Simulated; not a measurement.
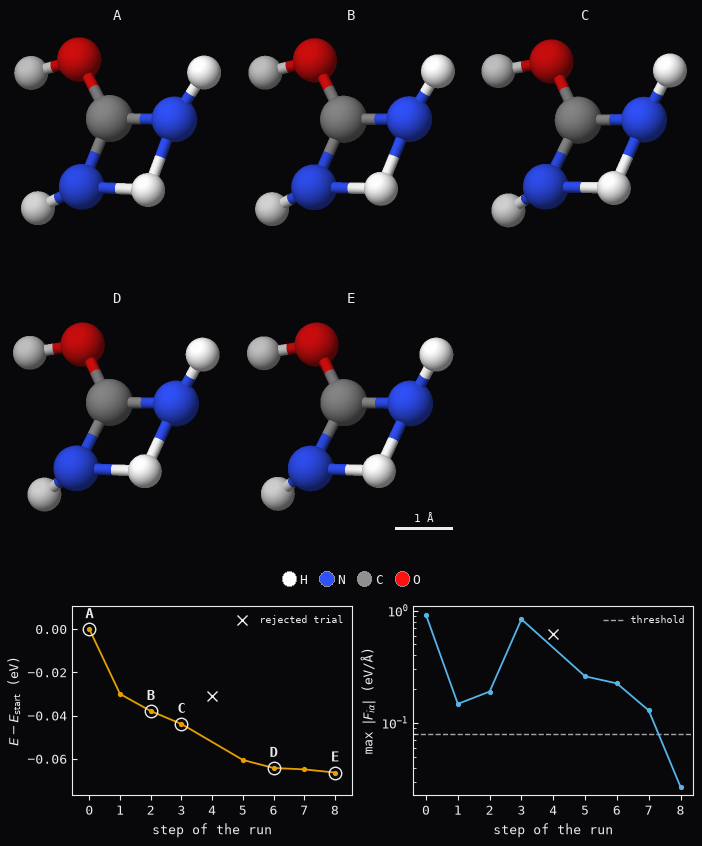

Frames of a constrained relaxation of CH₄N₂O, marked on the history of the run. A ball-and-stick model, seen from a free direction.

The reaction that was planned forms H1–N5 and breaks H1–N2 (atoms numbered from 1 in input order).

All numbers below come from RKS PBE0-D4/def2-SVP. (held fixed: the distance between atoms 1 (H) and 5 (N), the distance between atoms 1 (H) and 2 (N), counting from 1; force threshold 0.08 eV/Å; at most 120 steps)

**What happens along the run?**

The energy falls by 0.066 eV in 7 accepted moves (8 points after the start). Largest force component left free by the constraints: 0.92 eV/Å at the start, 0.027 eV/Å at the end. The line search rejected the trial step at point 4 of the run, counted from 0. The atom that moves furthest after the best rigid fit is an H atom (0.15 Å). By element the largest moves are H 0.15 Å, N 0.13 Å, O 0.10 Å, C 0.03 Å. Among the contacts that change: C–N 1.311 → 1.330 Å, H–N 1.007 → 1.017 Å, C–O 1.338 → 1.330 Å, C–N 1.308 → 1.312 Å. Among the angles between lasting bonds that change: C–N–H 125.0° → 120.3°, C–N–H 123.8° → 121.1°, N–C–N 105.4° → 107.5°. From step 0 to 2: an H atom moves most (0.04 Å), energy −0.038 eV. From step 2 to 3: an H atom moves most (0.09 Å), energy −0.006 eV. From step 3 to 6: an H atom moves most (0.08 Å), energy −0.020 eV. From step 6 to 8: an H atom moves most (0.02 Å), energy −0.002 eV.

```json
{"step": "0", "E − E(0), eV": "0.0000", "largest force component, eV/Å": "0.9175", "note": ""}
{"step": "1", "E − E(0), eV": "-0.0300", "largest force component, eV/Å": "0.1478", "note": ""}
{"step": "2", "E − E(0), eV": "-0.0378", "largest force component, eV/Å": "0.1904", "note": ""}
{"step": "3", "E − E(0), eV": "-0.0438", "largest force component, eV/Å": "0.8392", "note": ""}
{"step": "4", "E − E(0), eV": "-0.0309", "largest force component, eV/Å": "0.6221", "note": "rejected"}
{"step": "5", "E − E(0), eV": "-0.0605", "largest force component, eV/Å": "0.2601", "note": ""}
{"step": "6", "E − E(0), eV": "-0.0642", "largest force component, eV/Å": "0.2251", "note": ""}
{"step": "7", "E − E(0), eV": "-0.0648", "largest force component, eV/Å": "0.1293", "note": ""}
{"step": "8", "E − E(0), eV": "-0.0663", "largest force component, eV/Å": "0.0269", "note": ""}
```

Time and hardware: the PBE0-D4/def2-SVP run behind this (8 atoms in its input) took 14 s on 2 threads of Arm Neoverse V1. The command was `dft run in.yaml --threads 2 --pin off --events-out ev --progress --plain --max-ram 4352MiB`. The host was shared, so the time is rough. The program was a development build.
